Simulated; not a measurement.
# Alloy of GaAs and GaN (2 of 32 As sites exchanged), 64 atoms

Aim: relax the alloy cell and compare the gap by PBEsol and HSE06.

Method: density functional theory, PAW datasets, plane waves.

**1. Starting point**

64 atoms (32 Ga, 30 As, 2 N); a = 11.181 Å, b = 11.181 Å, c = 11.181 Å, α = 90.00°, β = 90.00°, γ = 90.00°. All atoms were shaken off their sites by about 0.02 Å along each axis.

The runs, in order: (2) PBEsol cell relaxation at the single k point (¼, ¼, ¼), on 1 × NVIDIA GB300 Max-Q with 8 threads of Arm Neoverse-V2; (3) HSE06 single point at the single k point (¼, ¼, ¼), on 1 × NVIDIA GB300 Max-Q with 8 threads of Arm Neoverse-V2.

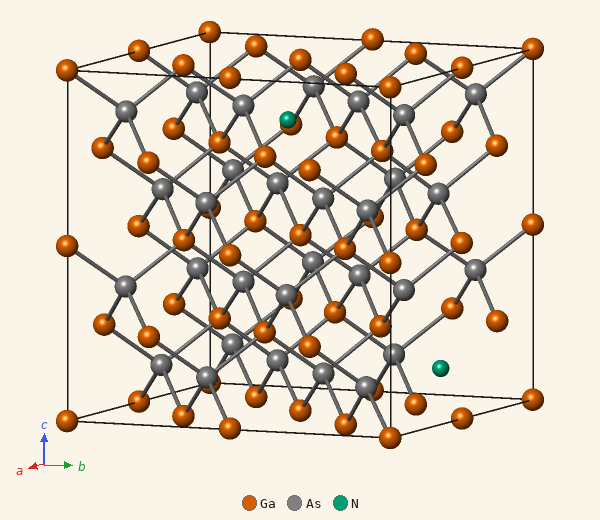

Start, viewed slightly off an axis; gallium orange, arsenic grey, nitrogen teal. Atoms on faces are repeated.

**2. PBEsol relaxation of the cell and the positions**

Input file in.yaml:

```yaml
crystal:
  lattice:
    - [11.180575, 0.000000, 0.000000]
    - [0.000000, 11.180575, 0.000000]
    - [0.000000, 0.000000, 11.180575]
  atoms:
    - { symbol: Ga, position: [0.001514, 0.999231, 0.000168] }
    - { symbol: Ga, position: [0.999324, 0.998313, 0.498987] }
    - { symbol: Ga, position: [0.996865, 0.501191, 0.002710] }
    - { symbol: Ga, position: [0.001386, 0.503565, 0.497102] }
    - { symbol: Ga, position: [0.499762, 0.000166, 0.001008] }
    - { symbol: Ga, position: [0.499965, 0.999051, 0.501218] }
    - { symbol: Ga, position: [0.499717, 0.499746, 0.999174] }
    - { symbol: Ga, position: [0.500211, 0.500146, 0.499682] }
    - { symbol: Ga, position: [0.251058, 0.253132, 0.998941] }
    - { symbol: Ga, position: [0.249379, 0.250016, 0.499840] }
    - { symbol: Ga, position: [0.253846, 0.748381, 0.001948] }
    - { symbol: Ga, position: [0.253348, 0.750697, 0.499867] }
    - { symbol: Ga, position: [0.751148, 0.248747, 0.999047] }
    - { symbol: Ga, position: [0.748569, 0.249045, 0.500477] }
    - { symbol: Ga, position: [0.754435, 0.752547, 0.999494] }
    - { symbol: Ga, position: [0.747879, 0.747220, 0.499369] }
    - { symbol: Ga, position: [0.250261, 0.998661, 0.251370] }
    - { symbol: Ga, position: [0.253388, 0.999136, 0.751811] }
    - { symbol: Ga, position: [0.247169, 0.495415, 0.251794] }
    - { symbol: Ga, position: [0.252629, 0.503685, 0.751463] }
    - { symbol: Ga, position: [0.751009, 0.003597, 0.248093] }
    - { symbol: Ga, position: [0.750586, 0.998301, 0.751370] }
    - { symbol: Ga, position: [0.747806, 0.498745, 0.249747] }
    - { symbol: Ga, position: [0.747151, 0.499801, 0.750224] }
    - { symbol: Ga, position: [0.997450, 0.250612, 0.251689] }
    - { symbol: Ga, position: [0.002470, 0.251330, 0.749160] }
    - { symbol: Ga, position: [0.000905, 0.749679, 0.248118] }
    - { symbol: Ga, position: [0.000087, 0.748937, 0.751675] }
    - { symbol: Ga, position: [0.501170, 0.250551, 0.250156] }
    - { symbol: Ga, position: [0.499172, 0.249139, 0.751827] }
    - { symbol: Ga, position: [0.501381, 0.748686, 0.251743] }
    - { symbol: Ga, position: [0.498095, 0.752234, 0.751533] }
    - { symbol: As, position: [0.125389, 0.123907, 0.128654] }
    - { symbol: As, position: [0.123258, 0.125057, 0.625464] }
    - { symbol: As, position: [0.127775, 0.625656, 0.124734] }
    - { symbol: As, position: [0.122420, 0.626133, 0.625257] }
    - { symbol: As, position: [0.624800, 0.124513, 0.125212] }
    - { symbol: As, position: [0.623709, 0.128054, 0.626234] }
    - { symbol: As, position: [0.622740, 0.625518, 0.124451] }
    - { symbol: As, position: [0.624980, 0.625571, 0.623606] }
    - { symbol: As, position: [0.376985, 0.374844, 0.123241] }
    - { symbol: As, position: [0.375799, 0.374604, 0.627897] }
    - { symbol: As, position: [0.377574, 0.873385, 0.622323] }
    - { symbol: As, position: [0.872300, 0.375579, 0.128957] }
    - { symbol: As, position: [0.874057, 0.373844, 0.626537] }
    - { symbol: As, position: [0.878447, 0.870719, 0.125326] }
    - { symbol: As, position: [0.874612, 0.873310, 0.628806] }
    - { symbol: As, position: [0.374641, 0.126450, 0.373359] }
    - { symbol: As, position: [0.373633, 0.123737, 0.874854] }
    - { symbol: As, position: [0.373642, 0.627314, 0.377106] }
    - { symbol: As, position: [0.376928, 0.625356, 0.873161] }
    - { symbol: As, position: [0.876900, 0.125481, 0.376397] }
    - { symbol: As, position: [0.876819, 0.127402, 0.875422] }
    - { symbol: As, position: [0.874790, 0.622909, 0.375618] }
    - { symbol: As, position: [0.126222, 0.373458, 0.375426] }
    - { symbol: As, position: [0.125756, 0.375929, 0.877197] }
    - { symbol: As, position: [0.124651, 0.876018, 0.377721] }
    - { symbol: As, position: [0.127197, 0.878149, 0.878912] }
    - { symbol: As, position: [0.623623, 0.378293, 0.374484] }
    - { symbol: As, position: [0.624722, 0.378373, 0.876615] }
    - { symbol: As, position: [0.623083, 0.874429, 0.374482] }
    - { symbol: As, position: [0.624809, 0.876085, 0.873655] }
    - { symbol: N, position: [0.372691, 0.877862, 0.123981] }
    - { symbol: N, position: [0.877345, 0.627932, 0.875849] }
  symmetry: { detect: false }
kpoints:
  mp_grid: { grid: [1, 1, 1], shift: [0.25, 0.25, 0.25] }
hamiltonian:
  xc: pbesol
scf:
  occupations: { method: fermi_dirac, width: 0.01 }
relax:
  f_tol: 0.03
  max_steps: 80
  escape_saddle: false
  adjacent_minimum: "off"
  cell: { fix: [shape] }
output:
  forces: true
  eigenvalues: true
  populations: true
```

Started as:

```
$ dft run in.yaml --threads 8 --pin off --max-ram 118750MiB --runs-dir r --events-out ev --progress --plain --backend cuda --devices 0,
```

From the report of the run (the log itself wasn't saved):

```tsv
item	value
plane waves	27201
k points	1
bands	526
electrons	876
SCF iterations of the last step	5
free energy (eV)	-264948.5576
E at zero smearing (eV)	-264948.5576
Fermi energy (eV)	8.510
largest force (eV/Å)	0.011 on atom 3
pressure (GPa)	0.00
```

Run time: 12 s. Hardware: 1 × NVIDIA GB300 Max-Q with 8 threads of Arm Neoverse-V2, shared host; peak host memory 2.2 GiB.

Step by step (solves on a freshly chosen basis count as rows, and their energies jump a little):

```tsv
accepted step	energy change (eV)	largest force component (eV/Å)	SCF cycles	pressure (GPa)
1	0.000	1.682	10	0.89
2	-3.227	0.931	8	0.05
3	-4.327	0.408	8	-0.57
4	-4.398	0.441	7	0.60
5	-4.517	0.036	6	0.02
6	-4.518	0.009	6	0.00
7	-4.517	0.009	5	0.00
```

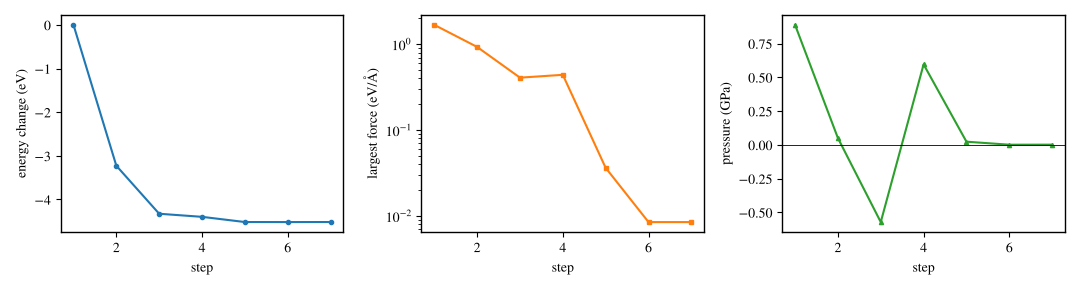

Energy, largest force component and pressure along the relaxation.

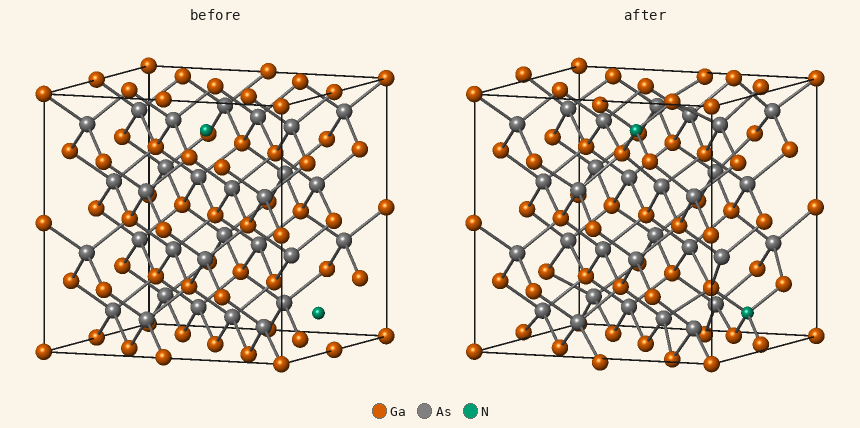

Before and after, at one scale.

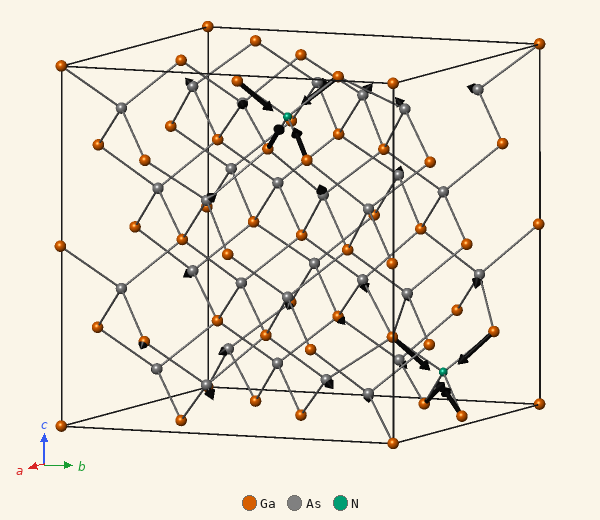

The relaxed cell; black arrows show the larger shifts of the atoms, drawn 4 times longer.

|  | before | after | change |
| --- | --- | --- | --- |
| a (Å) | 11.181 | 11.167 | -0.12 % |
| b (Å) | 11.181 | 11.167 | -0.12 % |
| c (Å) | 11.181 | 11.167 | -0.12 % |
| volume (Å³/atom) | 21.838 | 21.758 | -0.36 % |

Bonds in the relaxed cell, counted within a distance cut:

```tsv
pair	count	mean (Å)	spread (Å)	least	most
As–Ga	120	2.447	0.029	2.415	2.523
Ga–N	8	2.047	0.002	2.044	2.052
```

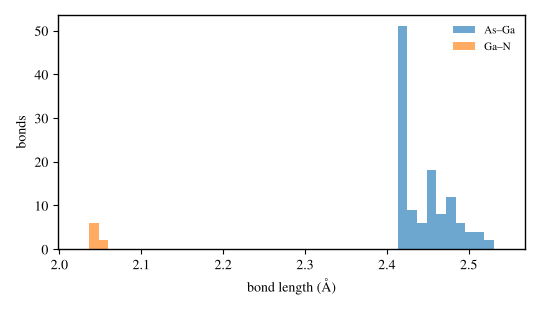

Spread of the bond lengths.

Spacing of the frontier levels at the single k point (¼, ¼, ¼): 0.96 eV (8.026 to 8.991 eV).

**3. Single point with HSE06**

Input file in.yaml:

```yaml
crystal:
  lattice:
    - [11.166959, 0.000000, 0.000000]
    - [0.000000, 11.166959, 0.000000]
    - [0.000000, 0.000000, 11.166959]
  atoms:
    - { symbol: Ga, position: [0.000722, 0.999206, 0.000774] }
    - { symbol: Ga, position: [0.002735, 0.997341, 0.500425] }
    - { symbol: Ga, position: [0.983392, 0.521818, 0.982249] }
    - { symbol: Ga, position: [0.000438, 0.500488, 0.501460] }
    - { symbol: Ga, position: [0.483530, 0.978407, 0.018975] }
    - { symbol: Ga, position: [0.500487, 0.000547, 0.499227] }
    - { symbol: Ga, position: [0.500819, 0.500842, 0.000911] }
    - { symbol: Ga, position: [0.502721, 0.503709, 0.500830] }
    - { symbol: Ga, position: [0.246867, 0.251749, 0.000090] }
    - { symbol: Ga, position: [0.250364, 0.247266, 0.497493] }
    - { symbol: Ga, position: [0.268127, 0.769530, 0.019782] }
    - { symbol: Ga, position: [0.246869, 0.749830, 0.501974] }
    - { symbol: Ga, position: [0.747171, 0.248323, 0.000538] }
    - { symbol: Ga, position: [0.750871, 0.253557, 0.503809] }
    - { symbol: Ga, position: [0.767885, 0.730714, 0.980928] }
    - { symbol: Ga, position: [0.747215, 0.750290, 0.498567] }
    - { symbol: Ga, position: [0.270226, 0.980527, 0.230788] }
    - { symbol: Ga, position: [0.247679, 0.996674, 0.751063] }
    - { symbol: Ga, position: [0.247691, 0.500871, 0.246999] }
    - { symbol: Ga, position: [0.249836, 0.503399, 0.753622] }
    - { symbol: Ga, position: [0.749062, 0.997232, 0.247520] }
    - { symbol: Ga, position: [0.747272, 0.999037, 0.754099] }
    - { symbol: Ga, position: [0.747259, 0.503923, 0.249297] }
    - { symbol: Ga, position: [0.770486, 0.520074, 0.770324] }
    - { symbol: Ga, position: [0.002748, 0.250194, 0.247584] }
    - { symbol: Ga, position: [0.000540, 0.251237, 0.750784] }
    - { symbol: Ga, position: [0.000848, 0.750497, 0.249401] }
    - { symbol: Ga, position: [0.983497, 0.731951, 0.772093] }
    - { symbol: Ga, position: [0.500535, 0.249021, 0.250828] }
    - { symbol: Ga, position: [0.502694, 0.250508, 0.753997] }
    - { symbol: Ga, position: [0.483519, 0.768701, 0.228593] }
    - { symbol: Ga, position: [0.500867, 0.750634, 0.751133] }
    - { symbol: As, position: [0.131007, 0.118738, 0.125759] }
    - { symbol: As, position: [0.125182, 0.124680, 0.625955] }
    - { symbol: As, position: [0.126060, 0.630932, 0.119279] }
    - { symbol: As, position: [0.119153, 0.626389, 0.631913] }
    - { symbol: As, position: [0.619196, 0.118982, 0.123719] }
    - { symbol: As, position: [0.625218, 0.124945, 0.626218] }
    - { symbol: As, position: [0.625555, 0.631973, 0.119218] }
    - { symbol: As, position: [0.631310, 0.625430, 0.632174] }
    - { symbol: As, position: [0.375220, 0.374686, 0.124797] }
    - { symbol: As, position: [0.375101, 0.375697, 0.625991] }
    - { symbol: As, position: [0.375247, 0.874490, 0.624940] }
    - { symbol: As, position: [0.874720, 0.381507, 0.119593] }
    - { symbol: As, position: [0.875315, 0.381914, 0.632216] }
    - { symbol: As, position: [0.873709, 0.868703, 0.119006] }
    - { symbol: As, position: [0.874765, 0.869308, 0.631780] }
    - { symbol: As, position: [0.374121, 0.118899, 0.369116] }
    - { symbol: As, position: [0.374925, 0.118690, 0.881287] }
    - { symbol: As, position: [0.374962, 0.631075, 0.368983] }
    - { symbol: As, position: [0.375248, 0.631880, 0.882120] }
    - { symbol: As, position: [0.874962, 0.124772, 0.375018] }
    - { symbol: As, position: [0.875292, 0.124941, 0.876019] }
    - { symbol: As, position: [0.875330, 0.625796, 0.375154] }
    - { symbol: As, position: [0.125169, 0.375716, 0.374930] }
    - { symbol: As, position: [0.119189, 0.381717, 0.876690] }
    - { symbol: As, position: [0.131032, 0.875516, 0.368995] }
    - { symbol: As, position: [0.126015, 0.869086, 0.881236] }
    - { symbol: As, position: [0.625255, 0.376021, 0.375204] }
    - { symbol: As, position: [0.631249, 0.381936, 0.875667] }
    - { symbol: As, position: [0.619164, 0.873419, 0.369241] }
    - { symbol: As, position: [0.625582, 0.869021, 0.882210] }
    - { symbol: N, position: [0.376094, 0.874668, 0.124934] }
    - { symbol: N, position: [0.876112, 0.625952, 0.876222] }
  symmetry: { detect: false }
kpoints:
  mp_grid: { grid: [1, 1, 1], shift: [0.25, 0.25, 0.25] }
hamiltonian:
  xc: hse06
scf:
  occupations: { method: fermi_dirac, width: 0.01 }
output:
  forces: true
  eigenvalues: true
  populations: true
  eigenstates: { kpoints: [[0.25, 0.25, 0.25]], e_range: [-6.0, 6.0], localisation: true }
```

Started as:

```
$ dft run in.yaml --threads 8 --pin off --max-ram 118750MiB --runs-dir r --events-out ev --progress --plain --backend cuda --devices 0,
```

The log of this run was not kept. Its report gave:

```tsv
item	value
plane waves	27201
k points	1
bands	526
electrons	876
SCF iterations	22
outer exchange loops	2
free energy (eV)	-267581.7025
E at zero smearing (eV)	-267581.7025
Fermi energy (eV)	8.608
largest force (eV/Å)	0.023 on atom 46
```

Wall time 61 s (1 × NVIDIA GB300 Max-Q with 8 threads of Arm Neoverse-V2, shared host); peak host memory 5.3 GiB.

The program warns that the k points sampled are too few to trust the gap.

Spacing of the frontier levels at the single k point (¼, ¼, ¼): 1.78 eV (7.715 to 9.498 eV).

The states next to the gap (eigenstates.tsv), from the top filled level:

```tsv
level (eV)	spin	filling	atoms sharing it	main element	its share	largest atom
-0.57	both	2.00	38.2	As	0.68	–
-0.55	both	2.00	45.0	As	0.68	–
-0.40	both	2.00	45.2	As	0.69	–
-0.01	both	2.00	47.7	As	0.71	–
0.00	both	2.00	46.4	As	0.71	–
1.78	both	0.00	36.7	Ga	0.53	–
2.35	both	0.00	38.3	Ga	0.52	–
```

The largest force by HSE06 is only 0.02 eV/Å (on As46), so the positions lie close to this level's own in this cell.

**4. Results**

```
             level        time  top filled to lowest empty (eV)
PBEsol, relaxation  12 s (GPU)                             0.96
             HSE06  61 s (GPU)                             1.78
```

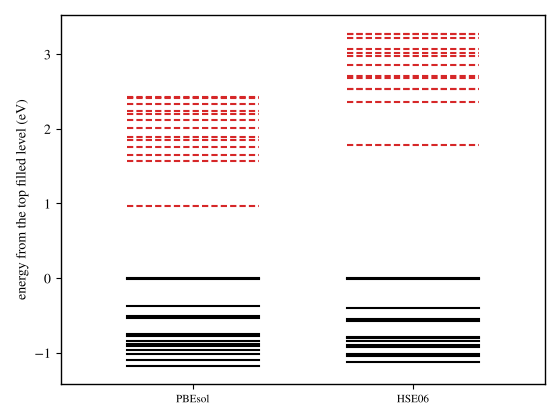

Levels near the gap by PBEsol, HSE06: filled black, empty red and dashed.

```
     quantity                                                                         value
   relaxation                                              7 recorded steps, 4.52 eV gained
largest shift                                                                 0.41 Å (Ga24)
 relaxed cell  a = 11.167 Å, b = 11.167 Å, c = 11.167 Å, α = 90.00°, β = 90.00°, γ = 90.00°
   mean bonds                                                     As–Ga 2.447, Ga–N 2.047 Å
```

**Reading.** The relaxation lowers the energy by 4.52 eV; the largest shift is 0.41 Å (Ga24), while the volume changes by -0.4 %. The mean lengths of the listed bonds run from Ga–N 2.05 Å to As–Ga 2.45 Å. At the same k points, PBEsol gives a spacing 0.82 eV smaller than the 1.78 eV of HSE06. Spin–orbit coupling is left out, which matters for the band edges of the heavier elements here. With one k point the spacing samples only the states that fold onto it, so it can exceed the gap over the zone.
